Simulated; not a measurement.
Run report: CaSi, single-point calculation

- system: CaSi (4 atoms in the cell)
- method: DFT, PBEsol, plane waves, PAW, no spin polarisation

The structure was built on a prototype by a generator; it need not be a known phase. Figures and captions count atoms from 1; the log counts them from 0 in places.

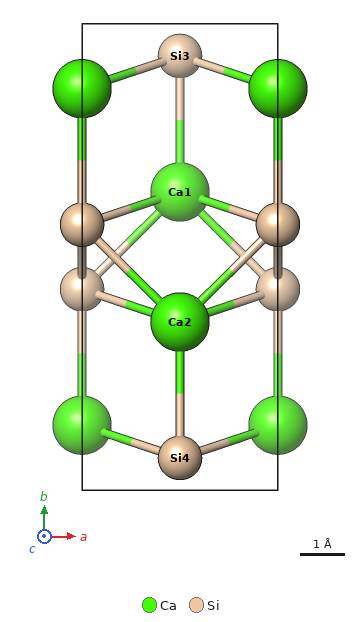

**Figure 1.** The structure as given in the input (ball-and-stick view of the cell 2 times as large as that of the calculation, set on its symmetry axes, along the c axis; atoms are numbered from 1 in the order of the input). Near neighbours in the crystal (not all of them lie inside the picture): Ca has 7 Si at 3.05 to 3.15 Å; Si has 7 Ca at 3.05 to 3.15 Å and 2 Si at 2.43 Å.

## The input
```yaml
crystal:
  lattice:
    - [2.2363029515, -5.3266298692, 0.0]
    - [2.2363029515, 5.3266298692, 0.0]
    - [0.0, 0.0, 3.8646209977]
  atoms:
    - { symbol: Ca, position: [0.8605880372, 0.1394119628, 0.25] }
    - { symbol: Ca, position: [0.1394119628, 0.8605880372, 0.75] }
    - { symbol: Si, position: [0.5691998685, 0.4308001315, 0.25] }
    - { symbol: Si, position: [0.4308001315, 0.5691998685, 0.75] }
basis:
  ecutwfc: 420
  ecutrho_ratio: 4
kpoints:
  mp_grid: { grid: [8, 8, 8] }
hamiltonian:
  xc: pbesol
scf:
  occupations: { method: methfessel_paxton, width: 0.025 }
output:
  forces: true
  stress: true
  write_density: true
  write_potential: true
  elf: true
  volumetric_format: npy
accuracy: medium
```

Machine: 4 threads of an Arm (aarch64) CPU, shared host.

Launched with:
```bash
dft run input.yaml --threads 4 --pin off --max-ram 4096MiB --backend cpu --events-out ev --progress --plain --runs-dir out
```

## Log
```
Engine: dft, aarch64-unknown-linux-gnu
Pseudopotentials: kind: paw
Pseudopotential: Ca, paw, valence charge 10, recommended cutoff 420 eV (normal), Ca.paw
Pseudopotential: Si, paw, valence charge 4, recommended cutoff 420 eV (normal), Si.paw
Functional definition: PBEsol
  exchange = pbesol_x
  correlation = pbesol_c
Crystal: 4 atoms, lattice volume = 92.070 Å³
Basis set: ecut = 420 eV, 1819 PW (Γ), exchange–correlation on 80×80×54 points (8 copies of the dense FFT grid, shifted against one another)
Bands: 18, of which v1, the nominal top of the filled ones, is band 14 counted from 1 (13 counted from 0)
Symmetry: 8 space group operations
Space group: Cmcm (ITA 63), of the structure as read, at distance tolerance 4.5e-5 Å
k-points: 105 of 512
Non-local potential: Ca, projectors of the file, l = 0: 3, l = 1: 2, l = 2: 2
Non-local potential: Si, projectors of the file, l = 0: 2, l = 1: 2, l = 2: 2
PAW form: soft (Blöchl's): semilocal exchange-correlation on the pseudo side does not see the compensation charge
PAW frozen core: Ca, regenerated for the run's functional, and the local potential with it (the file was generated under x = pbe(κ = 0.804, μ = 0.2195149727645171), c = pbe(β = 0.06672455060314922))
PAW frozen core: Si, regenerated for the run's functional, and the local potential with it (the file was generated under x = pbe(κ = 0.804, μ = 0.2195149727645171), c = pbe(β = 0.06672455060314922))
PAW one-centre angular grid: Ca, 110 points (default); XC on 64 Gauss nodes
PAW one-centre angular grid: Si, 110 points (default); XC on 64 Gauss nodes
Initial density: superposition of atomic densities (neutral atoms: chi_scale 0, normalization atom), corrected by the library's trained network
Initial wavefunctions: pseudopotential atomic-orbital guess
Functional: x = pbesol(κ = 0.804, μ = 0.12345679012345678), c = pbesol(β = 0.046)
SCF iter   1: F=—  HF=-4832.807770 eV  |F-HF|=—  |Δ(HF+E_count)|=         —  Δρ=3.36e-3  dr2=2.54e-2  ethr=1.77e-3  ⟨swp⟩=8.6  Hψ=12102  notcnv=0
preconditioner: auto → Kerker (q_TF=auto, 2.237 Å⁻¹)  [metal: Δε(μ)=0.007 eV  Ē_g=5.690 eV  σ=0.025 eV  W_gap=0.22  n_scr=20 (ndim 8)  ℏωp=13.4 eV  f_vac=0.000  D(μ)=0.90/eV (n_scr^D=2)]
SCF iter   2: F=—  HF=-4832.803942 eV  |F-HF|=—  |Δ(HF+E_count)|=   3.83e-3  S|Δr|=    0.00e0  Δρ=1.99e-3  dr2=9.39e-3  ethr=9.06e-5  ⟨swp⟩=2.0  Hψ=3092  notcnv=0  defer=3
SCF iter   3: F=—  HF=-4832.801613 eV  |F-HF|=—  |Δ(HF+E_count)|=   2.33e-3  S|Δr|=    0.00e0  Δρ=2.40e-4  dr2=7.83e-5  ethr=3.35e-5  ⟨swp⟩=2.3  Hψ=2933  notcnv=0  defer=4
SCF iter   4: F=—  HF=-4832.801611 eV  |F-HF|=—  |Δ(HF+E_count)|=   2.28e-6  S|Δr|=    0.00e0  Δρ=9.48e-5  dr2=1.97e-5  ethr=2.80e-7  ⟨swp⟩=2.4  Hψ=2471  notcnv=0  defer=4
SCF iter   5: F=—  HF=-4832.801608 eV  |F-HF|=—  |Δ(HF+E_count)|=   2.33e-6  S|Δr|=    0.00e0  Δρ=2.82e-5  dr2=1.34e-6  ethr=7.04e-8  ⟨swp⟩=2.4  Hψ=2647  notcnv=0  defer=4
SCF iter   6: F=—  HF=-4832.801608 eV  |F-HF|=—  |Δ(HF+E_count)|=   1.66e-7  S|Δr|=    0.00e0  Δρ=8.49e-6  dr2=1.67e-7  ethr=4.77e-9  ⟨swp⟩=2.2  Hψ=3146  notcnv=0  defer=4
SCF iter   7: F=-4832.801608 eV  HF=-4832.801608 eV  |F-HF|=1.15e-8  |Δ(HF+E_count)|=   2.43e-8  S|Δr|=    0.00e0  Δρ=3.06e-6  dr2=2.20e-8  ethr=3.57e-10  ⟨swp⟩=7.9  Hψ=11475  notcnv=0
SCF 1 converged in 7 iterations: F = -4832.801608 eV  dr2 = 2.20e-8
  greatest PAW one-centre occupation: 0.995 electrons in one spin orbital (limit 2), on the Ca atom at site 1 (counted from 0), in its partial waves of l = 0
```

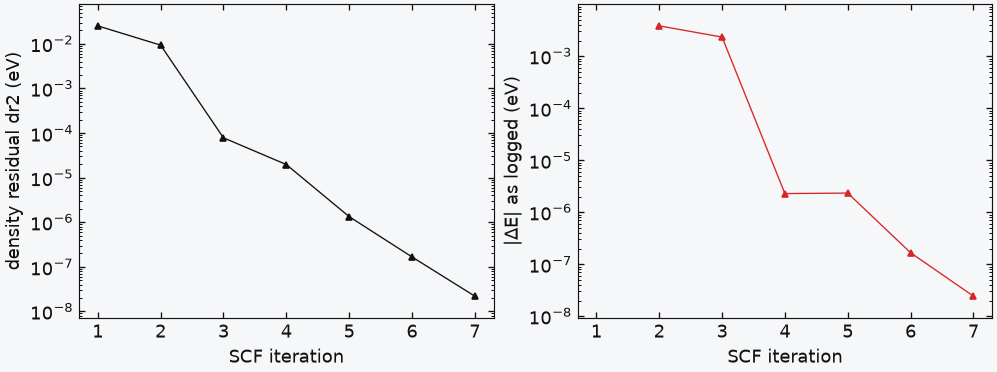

**Figure 2.** Convergence of the self-consistent field: density residual dr2 and size of the energy change against the SCF iteration. The residual falls at every step.

```
SCF converged after 7 iterations
Stability not checked: this state was not tested for a lower state beside it, because cold or Methfessel-Paxton smearing, or corrected tetrahedra, fill the levels in a way that the test cannot read (fill_not_monotonic; see scf.lower_state_search)
Free energy (F): -4832.801608 eV
Harris-Foulkes:  -4832.801608 eV  (|F-HF|=1.15e-8)
Internal energy: -4832.801649 eV  (E = F + TS)
E sigma→0 (E₀):  -4832.801618 eV
Entropy (-TS):   0.000041 eV (0.010 meV/atom)
Fermi energy:    7.803069 eV
Step filling:    the computed levels leave a gap of 0.0132 eV = 0.5 smearing widths at the electron count; against every level under it full and every level over it empty, smearing changes F+E_penalty+E_count by +0.011 meV and its σ→0 estimate by +7.13e-4 meV
--- Per-component energies (eV) ---
  E_band       = -253.611615
  E_kinetic    = 637.929311
  E_local      = -1544.332110  (includes V_loc(G=0)·N_el)
  E_nonlocal   = 181.214113
  E_hartree    = 520.703599
  E_xc         = -381.823592
  E_vxc        = -435.391987  (∫ρ·V_xc dr)
  E_paw        = -2671.296175  (= ΣΔE_a)
  E_vpaw       = -134.440751  (= ΣTr[D̂ρ^β])
  E_aug_tail   = 0.000001  (compensation charges beyond the density's cutoff)
  E_ewald      = -1575.497505
  E_core_change = 0.300710  (= ΣΔE_core)
  E_smearing   = 0.000041  (= −TS)
  E_closure    = -0.000000  (closes the sum)
  Σ components = -4832.801608   (vs F -4832.801608, Δ=0.00e0)
--- Forces (eV/Å), atoms counted from 1 ---
  atom   1  Ca     0.00000000     0.00209564    -0.00000000
  atom   2  Ca     0.00000000    -0.00209564     0.00000000
  atom   3  Si     0.00000000    -0.00294461     0.00000000
  atom   4  Si     0.00000000     0.00294461    -0.00000000
  max |Σ_I F_I| component: 4.34e-19 eV/Å
--- Stress (GPa, compression-positive) ---
        0.045700      -0.000000      -0.000000
       -0.000000      -0.032043       0.000000
       -0.000000       0.000000      -0.025354
  P = ⅓ Tr σ = -0.0039 GPa (-0.039 kbar)
--- Band table (eV; the first three rows and the last of 105) ---
  k-point 0: bands = ["-32.8827", "-32.8482", "-14.1444", "-14.0401", "-14.0045", "-13.9738", "-13.9205", "-13.8815", "-2.4415", "2.5297", "5.1879", "5.5602", "6.0536", "7.4842", "8.6570", "8.8525", "10.6584", "11.0466"]
  k-point 1: bands = ["-32.8805", "-32.8486", "-14.1346", "-14.0369", "-14.0039", "-13.9858", "-13.9272", "-13.9005", "-2.2887", "2.5232", "5.0613", "5.3119", "5.6204", "8.4035", "8.4613", "8.6410", "10.3370", "10.4777"]
  k-point 2: bands = ["-32.8746", "-32.8502", "-14.1075", "-14.0285", "-14.0132", "-14.0033", "-13.9472", "-13.9471", "-1.8367", "2.1251", "4.2748", "5.6313", "5.7991", "7.7444", "8.1478", "8.9810", "9.8989", "10.1161"]
  k-point 104: bands = ["-32.8593", "-32.8593", "-14.1309", "-14.1309", "-14.0098", "-14.0098", "-13.9244", "-13.9244", "0.0565", "0.0565", "4.3468", "4.3468", "6.7510", "6.7510", "8.9340", "8.9340", "10.2766", "10.2766"]
```

## File v_z.tsv
```
# z_ang	v_es[eV]	v_tot[eV]
# format = dft-planar-average/11
# xc	pbesol
# density_cutoff_ev	1680
# datasets	Ca=:simpson_from_first_knot:soft:shift=-396807	Si=:simpson_from_first_knot:soft:shift=-540422
# lattice	2.236302951	-5.326629869	0.000000000
# lattice	2.236302951	5.326629869	0.000000000
# lattice	0.000000000	0.000000000	3.864620998
# sites	4
# site	20	2.236302951	-3.841438019	0.966155249
# site	20	2.236302951	3.841438019	2.898465748
# site	14	2.236302951	-0.737204173	0.966155249
# site	14	2.236302951	0.737204173	2.898465748
0.000000	6.057547e0	-2.576633e0
0.143134	5.705223e0	-3.030689e0
0.286268	4.639318e0	-4.367424e0
0.429402	3.048468e0	-6.345108e0
0.572536	1.329698e0	-8.482741e0
0.715671	-1.340059e-1	-1.029897e1
0.858805	-1.047669e0	-1.143157e1
1.001939	-1.239506e0	-1.166892e1
1.145073	-6.733226e-1	-1.096775e1
1.288207	5.448778e-1	-9.456905e0
1.431341	2.179565e0	-7.426261e0
1.574475	3.886204e0	-5.303426e0
1.717609	5.257407e0	-3.596134e0
1.860743	5.970541e0	-2.689889e0
2.003878	5.970541e0	-2.689889e0
2.147012	5.257407e0	-3.596134e0
2.290146	3.886204e0	-5.303426e0
2.433280	2.179565e0	-7.426261e0
2.576414	5.448778e-1	-9.456905e0
2.719548	-6.733226e-1	-1.096775e1
2.862682	-1.239506e0	-1.166892e1
3.005816	-1.047669e0	-1.143157e1
3.148950	-1.340059e-1	-1.029897e1
3.292085	1.329698e0	-8.482741e0
3.435219	3.048468e0	-6.345108e0
3.578353	4.639318e0	-4.367424e0
3.721487	5.705223e0	-3.030689e0
```

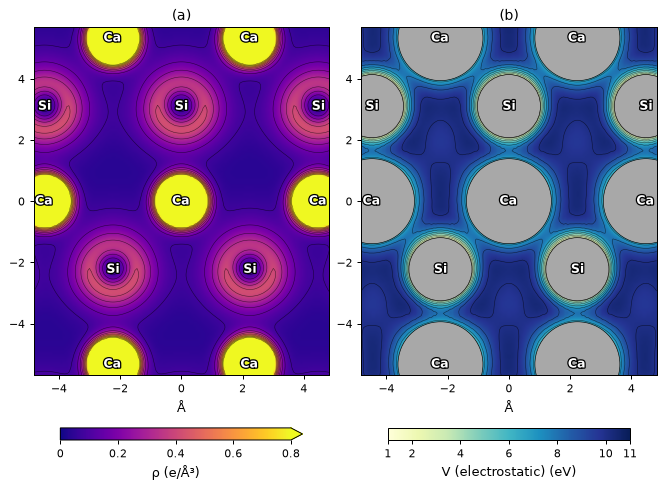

**Figure 3.** (a) valence charge density (pseudo); (b) electrostatic potential energy of an electron on the (001) plane of the conventional cell. Grey discs, where drawn, cover atomic cores. The plane passes through Ca and Si nuclei. Ca–Si (3.10 Å): ρ is about 0.15 e/Å³ halfway, with its minimum of 0.14 e/Å³ about 1.4 Å from Ca. Ca–Si (3.15 Å): the density is about 0.14 e/Å³ at the midpoint, with its minimum of 0.12 e/Å³ about 1.4 Å from Ca. Away from the nuclei the density in this plane falls to 0.04 e/Å³ at its lowest. Outside the cores the potential energy rises away from the atoms and is highest about 2.2 Å from the nearest atoms; outside the discs it spans about 9 eV, and its zero is arbitrary. In a PAW calculation such maps are meaningful between the atoms, not at the nuclei.

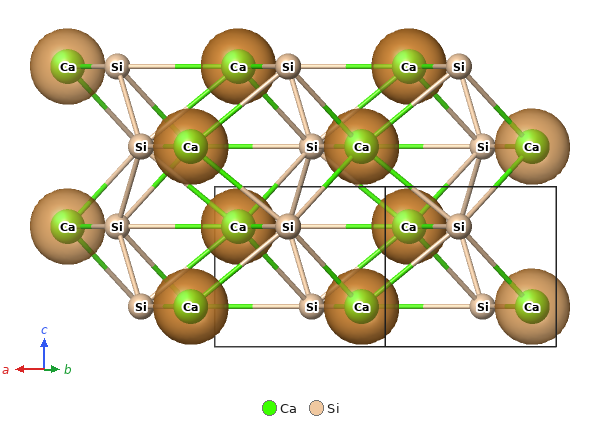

**Figure 4.** Isosurface of the valence electron density at 0.6 e/Å³ (orange), seen along [110]. Sticks mark near contacts. The outline is the cell set on symmetry axes. At this value the density breaks into separate islands; it holds about 50 % of the electrons treated as valence (semicore included). It is pinched off along the Si–Si (2.43 Å), Ca–Si (3.05 Å), Ca–Si (3.10 Å) and Ca–Si (3.15 Å) contacts. On the grid the lowest density along these lines, outside the cores, is 0.45 e/Å³ (Si–Si, 2.43 Å), 0.14 e/Å³ (Ca–Si, 3.05 Å), 0.14 e/Å³ (Ca–Si, 3.10 Å) and 0.12 e/Å³ (Ca–Si, 3.15 Å).

## Summary

```tsv
quantity	value
outcome	converged
space group (tolerance 0.01 Å)	Cmcm (63)
electrons treated	28
free energy	−4832.8016 eV
Fermi energy	7.803 eV
pressure	0.00 GPa
largest force (length of the vector)	0.003 eV/Å
wall time	6.9 s (CPU time 25 s)
peak memory	0.53 GiB
```

Settings chosen away from the usual ones: accuracy = "medium", scf.occupations.method = "methfessel_paxton", scf.occupations.width = 0.025.
